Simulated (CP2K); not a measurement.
# Near-edge X-ray absorption of benzonitrile by TDDFT, part 2 of 2

Where do the core excitations of benzonitrile lie (C K edge), and which settings decide that?

CP2K 2026.2; core excitations of benzonitrile by linear-response TDDFT with core-valence separation.

So far. Step 2 (Relaxing the start structure): The optimisation converged. Bond lengths (Å): N1–C2 1.167, C2–C3 1.430, C3–C4 1.407, C3–C8 1.408, C4–C5 1.394, C5–C6 1.399, C6–C7 1.399, C7–C8 1.394, C–H 1.089.

## (4) GW2X correction, C K edge

Level of this step: core excitations by linear-response TDDFT with core-valence separation, all-electron GAPW, PBEh(45%), GW2X correction of the core level (CP2K).

Changed: GW2X switched on. The orbitals of the earlier run with this functional and basis are copied in, so most of the SCF is skipped.

Input file run.inp:

```
&GLOBAL
  PROJECT mol
  RUN_TYPE ENERGY
  PRINT_LEVEL LOW
  PREFERRED_DIAG_LIBRARY SCALAPACK
&END GLOBAL
&FORCE_EVAL
  &DFT
    BASIS_SET_FILE_NAME EMSL_BASIS_SETS
    POTENTIAL_FILE_NAME POTENTIAL
    AUTO_BASIS RI_XAS MEDIUM
    CHARGE 0
    &MGRID
      CUTOFF 300
      REL_CUTOFF 50
      NGRIDS 5
    &END MGRID
    &QS
      METHOD GAPW
    &END QS
    &POISSON
      PERIODIC NONE
      PSOLVER WAVELET
    &END POISSON
    &SCF
      SCF_GUESS RESTART
      EPS_SCF 1.0E-07
      MAX_SCF 60
    &END SCF
    &XC
      &XC_FUNCTIONAL
        &HYB_GGA_XC_PBEH
          _BETA 0.45
        &END HYB_GGA_XC_PBEH
      &END XC_FUNCTIONAL
      &HF
        FRACTION 0.45
        &MEMORY
          MAX_MEMORY 6000
        &END MEMORY
      &END HF
    &END XC
    &XAS_TDP
      &DONOR_STATES
        DEFINE_EXCITED BY_INDEX
        ATOM_LIST 2 3 4 5 6
        STATE_TYPES 1s 1s 1s 1s 1s
        N_SEARCH 8
        LOCALIZE
      &END DONOR_STATES
      TAMM_DANCOFF T
      N_EXCITED 30
      GRID C 150 200
      &KERNEL
        RI_REGION 3
        &XC_FUNCTIONAL
          &HYB_GGA_XC_PBEH
            _BETA 0.45
          &END HYB_GGA_XC_PBEH
        &END XC_FUNCTIONAL
        &EXACT_EXCHANGE
          FRACTION 0.45
        &END EXACT_EXCHANGE
      &END KERNEL
      &GW2X
      &END GW2X
    &END XAS_TDP
    &LOCALIZE
    &END LOCALIZE
  &END DFT
  &SUBSYS
    &CELL
      ABC 15 15 15
      PERIODIC NONE
    &END CELL
    &TOPOLOGY
      &CENTER_COORDINATES
      &END CENTER_COORDINATES
    &END TOPOLOGY
    &COORD
      N     3.603092    0.644174    0.042659
      C     2.454902    0.436464    0.027369
      C     1.047274    0.185494    0.010665
      C     0.142412    1.259359    0.102663
      C    -1.228714    1.008386    0.087134
      C    -1.703936   -0.303076   -0.018788
      C    -0.804264   -1.370332   -0.109758
      C     0.569512   -1.134178   -0.095567
      H     0.523542    2.275864    0.185786
      H    -1.929054    1.839855    0.158213
      H    -2.777061   -0.492242   -0.031295
      H    -1.175160   -2.391344   -0.193135
      H     1.277454   -1.958424   -0.165947
    &END COORD
    &KIND N
      BASIS_SET aug-cc-pVDZ
      POTENTIAL ALL
    &END KIND
    &KIND C
      BASIS_SET aug-cc-pVDZ
      POTENTIAL ALL
    &END KIND
    &KIND H
      BASIS_SET aug-cc-pVDZ
      POTENTIAL ALL
    &END KIND
  &END SUBSYS
&END FORCE_EVAL
```

Run with:

```console
OMP_NUM_THREADS=4 cp2k.psmp -i run.inp -o run.out
```

Numbers of over 12 decimals in the logs are rounded to 6 here.

The log of the run:

```text
 [... SCF ...]
 Total energy:                                              -324.164453
 [...]
  # Start of calculations for donor state of type 1s for atom   4 of kind C
    The following localized MO(s) have been associated with the donor state(s)
    based on the overlap with the components of a minimal STO basis:
                                             Spin   MO index     overlap(sum)
                                                1          5          0.97207
    The next best overlap for spin 1 is 0.00000 for MO with index    1
    Mulliken population analysis retricted to the associated MO(s) yields:
                                                  Spin  MO index     charge
                                                     1         5      0.970
    - GW2X correction for donor MO with spin  1 and MO index    5:
                             iteration                convergence (eV)
                                     1                       11.051317
                                     2                        2.284850
                                     3                        0.036275
                                     4                        0.000008
      Final GW2X shift for this donor MO (eV):   5.732832
    Calculations done:
    First singlet XAS excitation energy (eV):                286.935066
    Ionization potentials for XPS (GW2X):                    292.757589
  # Start of calculations for donor state of type 1s for atom   5 of kind C
    The following localized MO(s) have been associated with the donor state(s)
    based on the overlap with the components of a minimal STO basis:
                                             Spin   MO index     overlap(sum)
                                                1          8          0.97685
    The next best overlap for spin 1 is 0.00000 for MO with index    1
    Mulliken population analysis retricted to the associated MO(s) yields:
                                                  Spin  MO index     charge
                                                     1         8      0.975
    - GW2X correction for donor MO with spin  1 and MO index    8:
                             iteration                convergence (eV)
[...]
Final GW2X shift for this donor MO (eV):   5.789005
    Calculations done:
    First singlet XAS excitation energy (eV):                287.196414
    Ionization potentials for XPS (GW2X):                    292.618113
  # Computing the RI 3-center Exchange integrals for batch    2(/   3) of 1 atoms of kind: C
  # Start of calculations for donor state of type 1s for atom   6 of kind C
    The following localized MO(s) have been associated with the donor state(s)
    based on the overlap with the components of a minimal STO basis:
                                             Spin   MO index     overlap(sum)
[...]
The next best overlap for spin 1 is 0.00000 for MO with index    1
    Mulliken population analysis retricted to the associated MO(s) yields:
                                                  Spin  MO index     charge
[...]
- GW2X correction for donor MO with spin  1 and MO index    6:
                             iteration                convergence (eV)
[...]
Final GW2X shift for this donor MO (eV):   5.734512
    Calculations done:
    First singlet XAS excitation energy (eV):                286.839021
    Ionization potentials for XPS (GW2X):                    292.642483
  # Computing the RI 3-center Exchange integrals for batch    3(/   3) of 2 atoms of kind: C
  # Start of calculations for donor state of type 1s for atom   2 of kind C
    The following localized MO(s) have been associated with the donor state(s)
    based on the overlap with the components of a minimal STO basis:
                                             Spin   MO index     overlap(sum)
[...]
The next best overlap for spin 1 is 0.00000 for MO with index    1
    Mulliken population analysis retricted to the associated MO(s) yields:
                                                  Spin  MO index     charge
[...]
- GW2X correction for donor MO with spin  1 and MO index    3:
                             iteration                convergence (eV)
[...]
Final GW2X shift for this donor MO (eV):   6.458699
    Calculations done:
    First singlet XAS excitation energy (eV):                288.473784
    Ionization potentials for XPS (GW2X):                    293.719027
  # Start of calculations for donor state of type 1s for atom   3 of kind C
    The following localized MO(s) have been associated with the donor state(s)
    based on the overlap with the components of a minimal STO basis:
                                             Spin   MO index     overlap(sum)
                                                1          2          0.97980
    The next best overlap for spin 1 is 0.00000 for MO with index    1
    Mulliken population analysis retricted to the associated MO(s) yields:
                                                  Spin  MO index     charge
                                                     1         2      0.978
    - GW2X correction for donor MO with spin  1 and MO index    2:
                             iteration                convergence (eV)
[...]
3                        0.033246
                                     4                        0.000006
      Final GW2X shift for this donor MO (eV):   5.438469
    Calculations done:
    First singlet XAS excitation energy (eV):                287.369818
    Ionization potentials for XPS (GW2X):                    293.042741
  !===========================================================================!
  !     End of TDDFPT driven X-rays absorption spectroscopy calculations      !
  !===========================================================================!
 ENERGY| Total FORCE_EVAL ( QS ) energy [hartree]           -322.452930
```

Elapsed: 55 s, on 4 threads of Intel Xeon 6975P-C (Granite Rapids), shared host; peak memory 3.6 GiB; 2.4 min of CPU time.

The closing ENERGY line (-322.453 Ha) differs from the SCF total energy (-324.164 Ha); it is printed after the GW2X step and isn't used here.

Against PBEh(45%) in aug-cc-pVDZ, the leading lines move by +6.46 eV (C2, to 288.47), +5.44 eV (C3, to 287.37), +5.74 eV (C4, to 286.94), +5.79 eV (C5, to 287.20) and +5.73 eV (C6, to 286.84).

```
atom  GW2X shift (eV)  core ionisation energy (eV)  leading line (eV)  term value (eV)
  C2             6.46                       293.72             288.47             5.25
  C3             5.44                       293.04             287.37             5.67
  C4             5.73                       292.76             286.94             5.82
  C5             5.79                       292.62             287.20             5.42
  C6             5.73                       292.64             286.84             5.80
```

## (5) Another functional, C K edge

Changed: functional from PBEh(45%) to PBE0.

Input file run.inp:

```
&GLOBAL
  PROJECT mol
  RUN_TYPE ENERGY
  PRINT_LEVEL LOW
  PREFERRED_DIAG_LIBRARY SCALAPACK
&END GLOBAL
&FORCE_EVAL
  &DFT
    BASIS_SET_FILE_NAME EMSL_BASIS_SETS
    POTENTIAL_FILE_NAME POTENTIAL
    AUTO_BASIS RI_XAS MEDIUM
    CHARGE 0
    &MGRID
      CUTOFF 300
      REL_CUTOFF 50
      NGRIDS 5
    &END MGRID
    &QS
      METHOD GAPW
    &END QS
    &POISSON
      PERIODIC NONE
      PSOLVER WAVELET
    &END POISSON
    &SCF
      SCF_GUESS ATOMIC
      EPS_SCF 1.0E-07
      MAX_SCF 60
    &END SCF
    &XC
      &XC_FUNCTIONAL
        &HYB_GGA_XC_PBEH
        &END HYB_GGA_XC_PBEH
      &END XC_FUNCTIONAL
      &HF
        FRACTION 0.25
        &MEMORY
          MAX_MEMORY 6000
        &END MEMORY
      &END HF
    &END XC
    &XAS_TDP
      &DONOR_STATES
        DEFINE_EXCITED BY_INDEX
        ATOM_LIST 2 3 4 5 6
        STATE_TYPES 1s 1s 1s 1s 1s
        N_SEARCH 8
        LOCALIZE
      &END DONOR_STATES
      TAMM_DANCOFF T
      N_EXCITED 30
      GRID C 150 200
      &KERNEL
        RI_REGION 3
        &XC_FUNCTIONAL
          &HYB_GGA_XC_PBEH
          &END HYB_GGA_XC_PBEH
        &END XC_FUNCTIONAL
        &EXACT_EXCHANGE
          FRACTION 0.25
        &END EXACT_EXCHANGE
      &END KERNEL
    &END XAS_TDP
    &LOCALIZE
    &END LOCALIZE
  &END DFT
  &SUBSYS
    &CELL
      ABC 15 15 15
      PERIODIC NONE
    &END CELL
    &TOPOLOGY
      &CENTER_COORDINATES
      &END CENTER_COORDINATES
    &END TOPOLOGY
    &COORD
      N     3.603092    0.644174    0.042659
      C     2.454902    0.436464    0.027369
      C     1.047274    0.185494    0.010665
      C     0.142412    1.259359    0.102663
      C    -1.228714    1.008386    0.087134
      C    -1.703936   -0.303076   -0.018788
      C    -0.804264   -1.370332   -0.109758
      C     0.569512   -1.134178   -0.095567
      H     0.523542    2.275864    0.185786
      H    -1.929054    1.839855    0.158213
      H    -2.777061   -0.492242   -0.031295
      H    -1.175160   -2.391344   -0.193135
      H     1.277454   -1.958424   -0.165947
    &END COORD
    &KIND N
      BASIS_SET aug-cc-pVDZ
      POTENTIAL ALL
    &END KIND
    &KIND C
      BASIS_SET aug-cc-pVDZ
      POTENTIAL ALL
    &END KIND
    &KIND H
      BASIS_SET aug-cc-pVDZ
      POTENTIAL ALL
    &END KIND
  &END SUBSYS
&END FORCE_EVAL
```

The log of the run:

```text
 [... SCF ...]
 Total energy:                                              -324.141131
 [...]
  # Start of calculations for donor state of type 1s for atom   4 of kind C
    The following localized MO(s) have been associated with the donor state(s)
    based on the overlap with the components of a minimal STO basis:
                                             Spin   MO index     overlap(sum)
                                                1          5          0.96604
[...]
Mulliken population analysis retricted to the associated MO(s) yields:
                                                  Spin  MO index     charge
                                                     1         2      0.973
    Calculations done:
    First singlet XAS excitation energy (eV):                276.120389
  !===========================================================================!
  !     End of TDDFPT driven X-rays absorption spectroscopy calculations      !
  !===========================================================================!
 ENERGY| Total FORCE_EVAL ( QS ) energy [hartree]           -324.141131
```

Wall time 1.9 min (4 threads); peak memory 3.3 GiB; 5.2 min of CPU time.

Against PBEh(45%) in aug-cc-pVDZ, the leading lines move by -5.81 eV (C3, to 276.12), -5.64 eV (C4, to 275.56), -5.68 eV (C5, to 275.73) and -5.68 eV (C6, to 275.43); the strength of C3's goes from 0.0417 to 0.0288. For C2 the rule picks another line of the list in the two runs, so no shift is given. The next line of C3 over the strength cut lies 3.55 eV higher, against 3.89.

## (6) Another basis, C K edge

Changed: basis from aug-cc-pVDZ to aug-pc-1.

Input file run.inp:

```
&GLOBAL
  PROJECT mol
  RUN_TYPE ENERGY
  PRINT_LEVEL LOW
  PREFERRED_DIAG_LIBRARY SCALAPACK
&END GLOBAL
&FORCE_EVAL
  &DFT
    BASIS_SET_FILE_NAME EMSL_BASIS_SETS
    POTENTIAL_FILE_NAME POTENTIAL
    AUTO_BASIS RI_XAS MEDIUM
    CHARGE 0
    &MGRID
      CUTOFF 300
      REL_CUTOFF 50
      NGRIDS 5
    &END MGRID
    &QS
      METHOD GAPW
    &END QS
    &POISSON
      PERIODIC NONE
      PSOLVER WAVELET
    &END POISSON
    &SCF
      SCF_GUESS ATOMIC
      EPS_SCF 1.0E-07
      MAX_SCF 60
    &END SCF
    &XC
      &XC_FUNCTIONAL
        &HYB_GGA_XC_PBEH
          _BETA 0.45
        &END HYB_GGA_XC_PBEH
      &END XC_FUNCTIONAL
      &HF
        FRACTION 0.45
        &MEMORY
          MAX_MEMORY 6000
        &END MEMORY
      &END HF
    &END XC
    &XAS_TDP
      &DONOR_STATES
        DEFINE_EXCITED BY_INDEX
        ATOM_LIST 2 3 4 5 6
        STATE_TYPES 1s 1s 1s 1s 1s
        N_SEARCH 8
        LOCALIZE
      &END DONOR_STATES
      TAMM_DANCOFF T
      N_EXCITED 30
      GRID C 150 200
      &KERNEL
        RI_REGION 3
        &XC_FUNCTIONAL
          &HYB_GGA_XC_PBEH
            _BETA 0.45
          &END HYB_GGA_XC_PBEH
        &END XC_FUNCTIONAL
        &EXACT_EXCHANGE
          FRACTION 0.45
        &END EXACT_EXCHANGE
      &END KERNEL
    &END XAS_TDP
    &LOCALIZE
    &END LOCALIZE
  &END DFT
  &SUBSYS
    &CELL
      ABC 15 15 15
      PERIODIC NONE
    &END CELL
    &TOPOLOGY
      &CENTER_COORDINATES
      &END CENTER_COORDINATES
    &END TOPOLOGY
    &COORD
      N     3.603092    0.644174    0.042659
      C     2.454902    0.436464    0.027369
      C     1.047274    0.185494    0.010665
      C     0.142412    1.259359    0.102663
      C    -1.228714    1.008386    0.087134
      C    -1.703936   -0.303076   -0.018788
      C    -0.804264   -1.370332   -0.109758
      C     0.569512   -1.134178   -0.095567
      H     0.523542    2.275864    0.185786
      H    -1.929054    1.839855    0.158213
      H    -2.777061   -0.492242   -0.031295
      H    -1.175160   -2.391344   -0.193135
      H     1.277454   -1.958424   -0.165947
    &END COORD
    &KIND N
      BASIS_SET aug-pc-1
      POTENTIAL ALL
    &END KIND
    &KIND C
      BASIS_SET aug-pc-1
      POTENTIAL ALL
    &END KIND
    &KIND H
      BASIS_SET aug-pc-1
      POTENTIAL ALL
    &END KIND
  &END SUBSYS
&END FORCE_EVAL
```

The log of the run:

```text
 [... SCF ...]
 Total energy:                                              -324.072078
 [...]
  # Start of calculations for donor state of type 1s for atom   4 of kind C
    The following localized MO(s) have been associated with the donor state(s)
    based on the overlap with the components of a minimal STO basis:
                                             Spin   MO index     overlap(sum)
                                                1          5          0.98699
[...]
Mulliken population analysis retricted to the associated MO(s) yields:
                                                  Spin  MO index     charge
                                                     1         2      0.985
    Calculations done:
    First singlet XAS excitation energy (eV):                281.677685
  !===========================================================================!
  !     End of TDDFPT driven X-rays absorption spectroscopy calculations      !
  !===========================================================================!
 ENERGY| Total FORCE_EVAL ( QS ) energy [hartree]           -324.072078
```

Run time: 2.1 min. Hardware: 4 threads; peak memory 3.4 GiB; 5.8 min of CPU time.

Against PBEh(45%) in aug-cc-pVDZ, the leading lines move by -0.24 eV (C2, to 281.77), -0.25 eV (C3, to 281.68), -0.22 eV (C4, to 280.98), -0.24 eV (C5, to 281.17) and -0.25 eV (C6, to 280.86); the strength of C2's goes from 0.0349 to 0.0369.

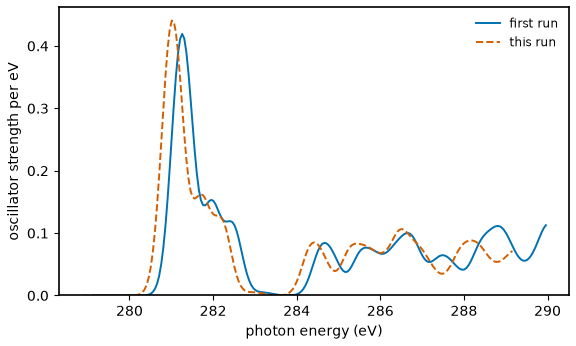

This run beside the first.

## (7) The C K edge level by level

```
           level  exact exchange (%)  C2 (eV)  C3 (eV)  C4 (eV)  C5 (eV)  C6 (eV)
            PBE0                  25  277.23*   276.12   275.56   275.73   275.43
       PBEh(45%)                  45   282.01   281.93   281.20   281.41   281.11
PBEh(45%) + GW2X                  45   288.47   287.37   286.94   287.20   286.84
```

Leading lines; a star marks one with a weaker line over the strength cut below it.

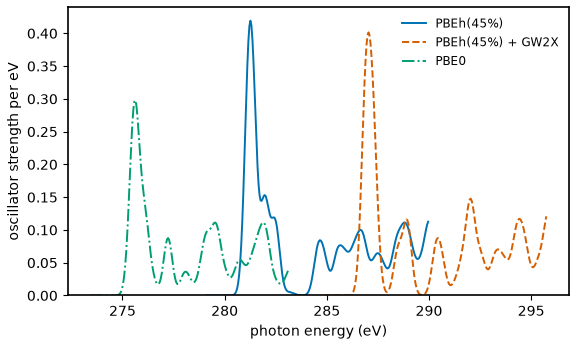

The spectrum at each level.

## (8) Summary of results

```
C 1s ionisation energy, PBEh(45%) + GW2X  : C2 293.72, C3 293.04, C4 292.76, C5 292.62 and C6 292.64 eV
C K edge, leading lines, PBEh(45%) + GW2X : C2 288.47 eV, C3 287.37 eV, C4 286.94 eV, C5 287.20 eV and C6 286.84 eV
```

At PBEh(45%) + GW2X the leading lines run from C6 (bonded to 2 C and H) to C2 (bonded to C and N) over 1.63 eV. Lines are vertical, at one geometry, with no vibrational structure. GW2X ionisation energies and lines can be off by 1 to 2 eV either way, and a good line position may hide errors that cancel. These values hold no scalar relativity, about 0.1 eV for C 1s. Rydberg lines, and the discretised continuum above threshold, depend on the basis and the box.

[Banner, clock and machine lines of the logs are left out without a mark of their own.]

[Logs are printed without paths, hosts, clocks, repeated set-up lines and the standing remarks that a program may print on its own settings, such as how far it seeks lower states.]

[Hosts, paths, dates, database ids (printed as entryN), source tags and the programs' standing remarks are cut or masked in the printed files.]
